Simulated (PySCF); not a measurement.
Run report: BSiH$_{4}$O$_{3}$, geometry relaxation

System: BSiH$_{4}$O$_{3}$, multiplicity 2, SMILES OB(O)O[SiH2].
Method: PBE0-D3(BJ)/def2-SVP geometry optimisation, gas phase (PySCF 2.14.0).

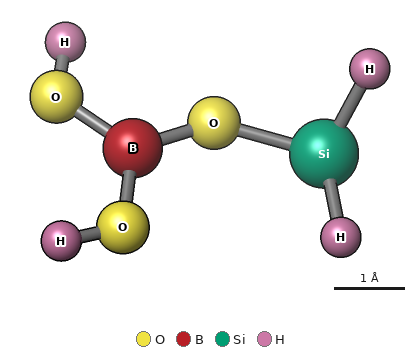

**Figure 1.** The input geometry (ball-and-stick view, seen at a tilt). Bond lengths as drawn: B–O 1.32 to 1.35 Å, H–O 0.95 to 0.96 Å, H–Si 1.46 Å and O–Si 1.65 Å.

**Input file**
```
{"job": {"xc": "PBE0", "basis": "def2-SVP", "d3": "d3bj", "grid": 2, "kind": "geom", "shake": 0.01}, "charge": 0, "multiplicity": 2}
O      0.713027     1.453817     0.052571
B      0.530973     0.220946     0.548120
O      1.083199    -0.079373     1.745943
O     -0.124455    -0.691339    -0.137918
Si    -0.996292    -0.880507    -1.528530
H      1.206564     2.056500     0.611647
H      0.968521    -0.976377     2.051088
H     -1.099203     0.348457    -2.309072
H     -2.238086    -1.475271    -1.042398
```

The first line tells a small driver script what to run in PySCF; the rest is the geometry in Å.

Hardware: 1 CPU thread, shared host.

Run as:
```bash
OMP_NUM_THREADS=1 python <driver script> task.json out
```

**What the program printed**
```
step   0  E = -541.88516572  max force = 0.027764
step   1  E = -541.89113215  max force = 0.003436
step   2  E = -541.89137800  max force = 0.002772
step   3  E = -541.89154927  max force = 0.002355
step   4  E = -541.89174506  max force = 0.002190
step   5  E = -541.89223413  max force = 0.004050
step   6  E = -541.89211900  max force = 0.006086
step   7  E = -541.89280733  max force = 0.002836
step   8  E = -541.89287690  max force = 0.001777
step   9  E = -541.89291302  max force = 0.000453
step  10  E = -541.89292385  max force = 0.000433
optimisation converged
```

**Trajectory as extended XYZ (Å, eV, eV/Å), 11 frames, from step=0 to step=10**
```
9
Properties=species:S:1:pos:R:3:forces:R:3 step=0 energy=-14745.44642
O     0.7130    1.4538    0.0526   -0.1412   1.0293  -0.6969
B     0.5310    0.2210    0.5481    1.1830   0.7160   1.0452
O     1.0832   -0.0794    1.7459    0.4481   0.3058   0.7974
O    -0.1245   -0.6913   -0.1379   -0.9346  -1.4277  -0.8009
Si   -0.9963   -0.8805   -1.5285    0.5527  -0.6814  -0.0507
H     1.2066    2.0565    0.6117    0.0436  -0.1226   0.1595
H     0.9685   -0.9764    2.0511   -0.1725  -0.3053  -0.0904
H    -1.0992    0.3485   -2.3091   -0.2198   0.6291  -0.2762
H    -2.2381   -1.4753   -1.0424   -0.7593  -0.1432  -0.0870
9
Properties=species:S:1:pos:R:3:forces:R:3 step=1 energy=-14745.60878
O     0.6854    1.4741   -0.0254    0.0178  -0.1289   0.0712
B     0.5931    0.2396    0.5424   -0.0932   0.0983  -0.1767
O     1.1802   -0.0052    1.7490   -0.0044   0.0141  -0.0759
O    -0.1040   -0.7499   -0.0983   -0.0653  -0.0966   0.0971
Si   -0.9806   -0.9495   -1.5051   -0.0652   0.1739  -0.0191
H     1.1890    2.0717    0.5340    0.0334   0.0696   0.0117
H     1.0316   -0.9147    2.0234    0.0030  -0.0335   0.0337
H    -1.1614    0.3514   -2.2310    0.0824  -0.0199   0.0040
H    -2.3382   -1.4849   -1.1547    0.0915  -0.0769   0.0540
9
Properties=species:S:1:pos:R:3:forces:R:3 step=2 energy=-14745.61547
O     0.6948    1.4704   -0.0295   -0.0247  -0.0216   0.0100
B     0.5811    0.2409    0.5416    0.0777   0.0676  -0.1161
O     1.1758   -0.0021    1.7442   -0.0219  -0.0465   0.0205
O    -0.1174   -0.7500   -0.0927   -0.0705  -0.0290   0.1425
Si   -0.9846   -0.9348   -1.5046   -0.0122   0.0578  -0.1060
H     1.2085    2.0676    0.5233   -0.0102  -0.0100  -0.0128
H     1.0234   -0.9082    2.0299    0.0051   0.0086   0.0088
H    -1.1671    0.3711   -2.2176    0.0191  -0.0022   0.0250
H    -2.3194   -1.5223   -1.1603    0.0376  -0.0247   0.0281
9
Properties=species:S:1:pos:R:3:forces:R:3 step=3 energy=-14745.62013
O     0.7047    1.4555   -0.0546    0.0460   0.0650   0.0341
B     0.5816    0.2386    0.5365    0.0409  -0.0652   0.0082
O     1.1616   -0.0036    1.7467    0.0357   0.0544   0.0333
O    -0.1273   -0.7529   -0.0820   -0.0624  -0.0609   0.1044
Si   -0.9791   -0.9103   -1.5054    0.0526  -0.0215  -0.1211
H     1.2223    2.0627    0.4840   -0.0206  -0.0270  -0.0166
H     0.9937   -0.9031    2.0455   -0.0059   0.0362  -0.0375
H    -1.1843    0.4168   -2.1664   -0.0513   0.0140   0.0120
H    -2.2780   -1.5712   -1.1700   -0.0351   0.0050  -0.0169
9
Properties=species:S:1:pos:R:3:forces:R:3 step=4 energy=-14745.62546
O     0.7347    1.4345   -0.0781   -0.0002   0.0979  -0.1126
B     0.5794    0.2306    0.5292    0.0684  -0.0203   0.1078
O     1.1468    0.0151    1.7504    0.0171  -0.0236   0.0384
O    -0.1455   -0.7604   -0.0721   -0.0036  -0.0013   0.1073
Si   -0.9741   -0.8840   -1.5151    0.1003  -0.0464  -0.0807
H     1.2595    2.0415    0.4531   -0.0173  -0.0416   0.0033
H     0.9611   -0.8716    2.0746   -0.0028   0.0030  -0.0155
H    -1.2407    0.4693   -2.0931   -0.0917   0.0156  -0.0034
H    -2.2259   -1.6423   -1.2146   -0.0702   0.0166  -0.0446
9
Properties=species:S:1:pos:R:3:forces:R:3 step=5 energy=-14745.63876
O     0.8244    1.3751   -0.1456   -0.0575   0.0983  -0.2083
B     0.5728    0.2260    0.5305    0.1542  -0.1056   0.1911
O     1.1089    0.0529    1.7732   -0.0346  -0.0037   0.0079
O    -0.1987   -0.7558   -0.0301   -0.0148   0.0981  -0.0068
Si   -0.9578   -0.7961   -1.5257    0.1930  -0.0692   0.0500
H     1.3782    1.9794    0.3566    0.0095  -0.0111   0.0368
H     0.8616   -0.7973    2.1476   -0.0103  -0.0405   0.0105
H    -1.4557    0.5659   -1.8877   -0.1391  -0.0079  -0.0188
H    -2.0384   -1.8174   -1.3844   -0.1003   0.0415  -0.0623
9
Properties=species:S:1:pos:R:3:forces:R:3 step=6 energy=-14745.63563
O     0.9642    1.2693   -0.2262   -0.0814   0.0507  -0.1946
B     0.5715    0.2203    0.5431    0.0662  -0.1548   0.3106
O     1.0583    0.1049    1.8124   -0.0460  -0.0106  -0.0394
O    -0.3000   -0.7129    0.0418    0.1162   0.3129  -0.2591
Si   -0.9556   -0.6118   -1.5146    0.1518  -0.1752   0.2079
H     1.5720    1.8542    0.2342    0.0249   0.0123   0.0365
H     0.7059   -0.6754    2.2492   -0.0134  -0.0468   0.0397
H    -1.9220    0.5283   -1.5823   -0.0860  -0.0293  -0.0277
H    -1.5992   -1.9443   -1.7231   -0.1324   0.0407  -0.0738
9
Properties=species:S:1:pos:R:3:forces:R:3 step=7 energy=-14745.65436
O     0.9156    1.3309   -0.1861   -0.0398  -0.0116  -0.0794
B     0.5872    0.2287    0.5404    0.0354  -0.0359   0.0752
O     1.0789    0.0820    1.8041   -0.0407  -0.0189  -0.0434
O    -0.2329   -0.7263   -0.0027   -0.0159   0.0957  -0.1306
Si   -0.9485   -0.7150   -1.5287    0.0971  -0.0194   0.1458
H     1.4907    1.9265    0.3026    0.0165   0.0116   0.0166
H     0.7702   -0.7370    2.2025   -0.0027  -0.0283   0.0276
H    -1.7186    0.5538   -1.7314   -0.0377  -0.0188  -0.0093
H    -1.8475   -1.9111   -1.5664   -0.0122   0.0256  -0.0025
9
Properties=species:S:1:pos:R:3:forces:R:3 step=8 energy=-14745.65625
O     0.9275    1.3308   -0.1878   -0.0115  -0.0048  -0.0113
B     0.5907    0.2326    0.5421    0.0244  -0.0341   0.0222
O     1.0721    0.0802    1.8082   -0.0213  -0.0019  -0.0205
O    -0.2304   -0.7171   -0.0069   -0.0186   0.0552  -0.0815
Si   -0.9456   -0.7077   -1.5298    0.0292  -0.0117   0.0914
H     1.5037    1.9255    0.3015    0.0062   0.0059   0.0027
H     0.7564   -0.7382    2.2035    0.0010  -0.0062   0.0099
H    -1.7507    0.5415   -1.7221   -0.0105  -0.0032  -0.0075
H    -1.8286   -1.9151   -1.5743    0.0011   0.0007  -0.0055
9
Properties=species:S:1:pos:R:3:forces:R:3 step=9 energy=-14745.65724
O     0.9484    1.3294   -0.1891    0.0111  -0.0091   0.0220
B     0.5975    0.2360    0.5421   -0.0138   0.0061  -0.0063
O     1.0635    0.0809    1.8128    0.0079  -0.0029   0.0043
O    -0.2312   -0.7037   -0.0112   -0.0106   0.0164  -0.0233
Si   -0.9495   -0.6952   -1.5290   -0.0137  -0.0122  -0.0033
H     1.5272    1.9208    0.3017   -0.0017  -0.0020  -0.0047
H     0.7359   -0.7331    2.2078    0.0025   0.0067  -0.0029
H    -1.8015    0.5255   -1.7064    0.0085   0.0019   0.0088
H    -1.7952   -1.9281   -1.5942    0.0098  -0.0050   0.0053
9
Properties=species:S:1:pos:R:3:forces:R:3 step=10 energy=-14745.65753
O     0.9594    1.3299   -0.1888    0.0036  -0.0022   0.0163
B     0.5980    0.2396    0.5416   -0.0002  -0.0041  -0.0133
O     1.0595    0.0815    1.8134    0.0063   0.0016   0.0112
O    -0.2335   -0.6957   -0.0147   -0.0003   0.0133   0.0040
Si   -0.9524   -0.6907   -1.5308   -0.0223  -0.0111  -0.0139
H     1.5410    1.9174    0.3034   -0.0016  -0.0020  -0.0026
H     0.7261   -0.7303    2.2082    0.0010   0.0054  -0.0047
H    -1.8243    0.5173   -1.6982    0.0068   0.0052   0.0033
H    -1.7787   -1.9364   -1.5997    0.0065  -0.0063  -0.0002
```

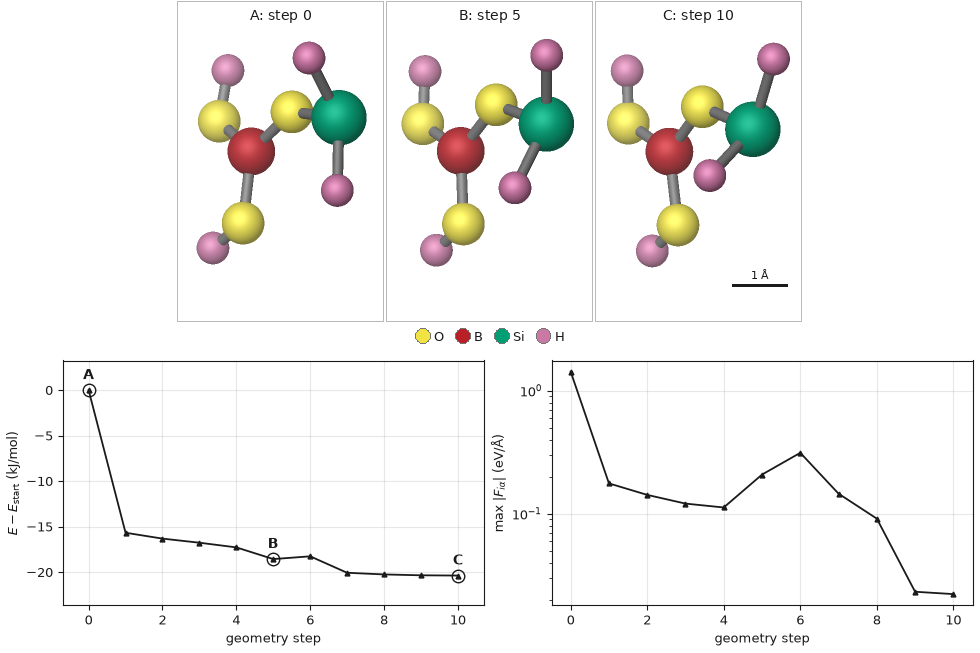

**Figure 2.** Frames of the relaxation (ball-and-stick view, seen at a tilt) above the curves, on which the letters mark them (steps are counted from 0).

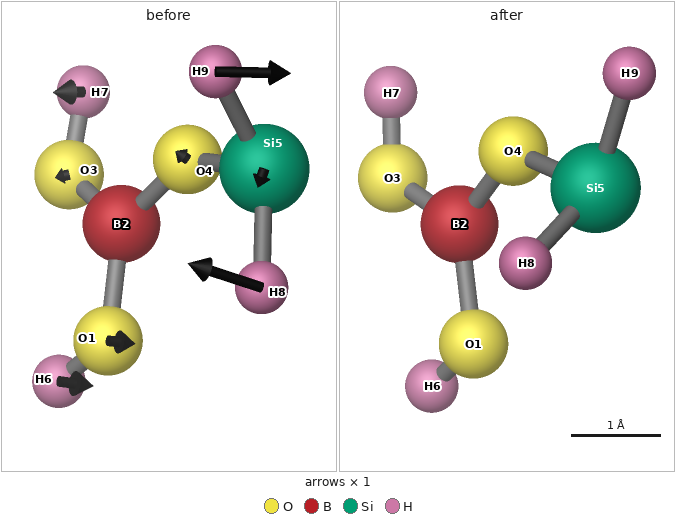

**Figure 3.** Before (left) and after (right) the relaxation, at one scale (ball-and-stick view, seen at a tilt). The black arrows give the displacements, at true length. The atom that moves furthest after the best rigid fit is H8 (0.94 Å). By element the largest moves are H 0.94 Å, O 0.35 Å, Si 0.23 Å, B 0.06 Å. Distances before and after: B2–O4 1.316 → 1.370 Å, Si5–H8 1.460 → 1.499 Å, O4–Si5 1.652 → 1.678 Å, O1–B2 1.341 → 1.361 Å. Among the angles that change: B2–O4–Si5 141.3° → 128.7°, H8–Si5–H9 117.5° → 110.1°, B2–O3–H7 116.3° → 111.3°. After 10 geometry steps the energy has fallen by 20.4 kJ/mol. The largest force component goes from 1.4 to 0.022 eV/Å. (Atoms are counted from 1 in the order of the input.)

**Summary**

| quantity | value |
| --- | --- |
| outcome | converged |
| total energy | −541.892924 hartree |
| ⟨S²⟩ | 0.751 |
| dipole moment | 0.83 D |
| point group | C1 |
| wall time | 84 s |
| peak memory | 0.49 GiB |

Hardware used: one thread of Arm Neoverse V1. The machine was shared with other jobs.
